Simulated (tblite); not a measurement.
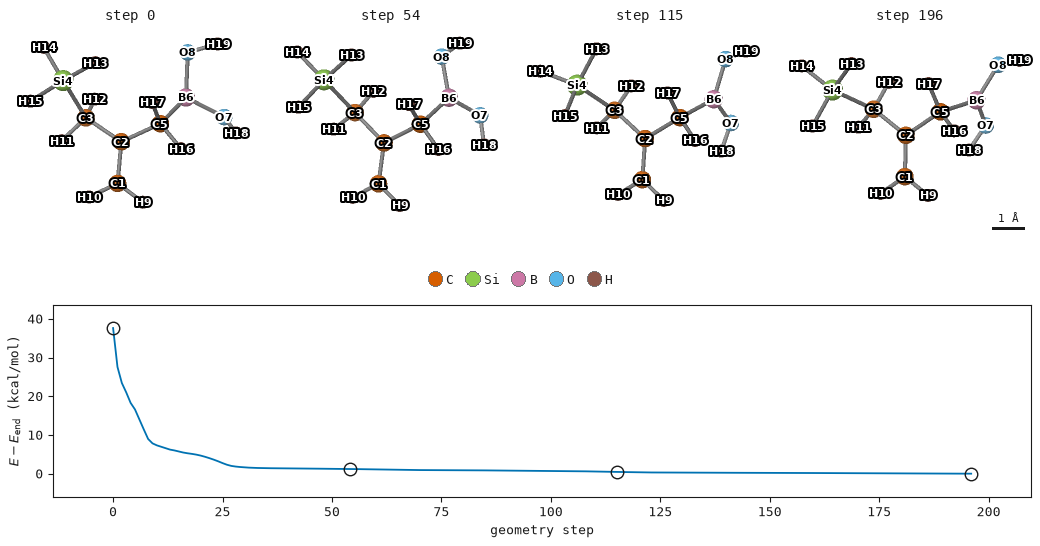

Frames of a relaxation of C$_{4}$H$_{11}$BO$_{2}$Si, marked on the history of the run. A ball-and-stick model, seen face on.

Computed with tblite 0.8.0, GFN2-xTB geometry optimisation, gas phase. 

Describe the path.

Over 196 geometry steps the energy falls by 37.6 kcal/mol. The atom that moves furthest after the best rigid fit is H18 (1.95 Å). Largest moves by element: H 1.95 Å, O 1.08 Å, C 0.48 Å, Si 0.46 Å, B 0.45 Å. Some distances before and after: B6–O8 1.463 → 1.347 Å, B6–O7 1.468 → 1.359 Å, O7–H18 1.001 → 0.959 Å, C3–H12 1.128 → 1.091 Å. Bond angles that change, for instance: C3–C2–C5 125.6° → 115.6°, B6–O7–H18 105.6° → 115.0°, B6–O8–H19 107.6° → 114.3°. Among other motions, groups turn about C3–Si4 by about 30°, C2–C5 by about 25°, C2–C3 by about 25°. From step 0 to 54: H19 moves most (0.84 Å), energy −36.4 kcal/mol. From step 54 to 115: H19 moves most (0.91 Å), energy −0.77 kcal/mol. From step 115 to 196: H atoms move most (0.65 Å), energy −0.44 kcal/mol.

```
step  E − E(0), kcal/mol
   0                0.00
   1              -10.05
   2              -14.19
   3              -16.62
   4              -19.33
   5              -21.02
   6              -23.59
   7              -26.16
   8              -28.65
   9              -29.78
  10              -30.30
  20              -32.94
  30              -35.97
  39              -36.24
  49              -36.34
  59              -36.51
  69              -36.67
  79              -36.71
  88              -36.78
  98              -36.90
 108              -37.01
 118              -37.22
 127              -37.33
 137              -37.37
 147              -37.39
 157              -37.42
 167              -37.47
 176              -37.51
 186              -37.58
 196              -37.61
```

Timing: the GFN2-xTB geometry optimisation behind this (19 atoms in its input) took 4.2 s (wall time) on one thread of Intel Xeon at 2.5 GHz, with a peak memory of 0.18 GiB. The host was shared with other jobs, which can slow a run.
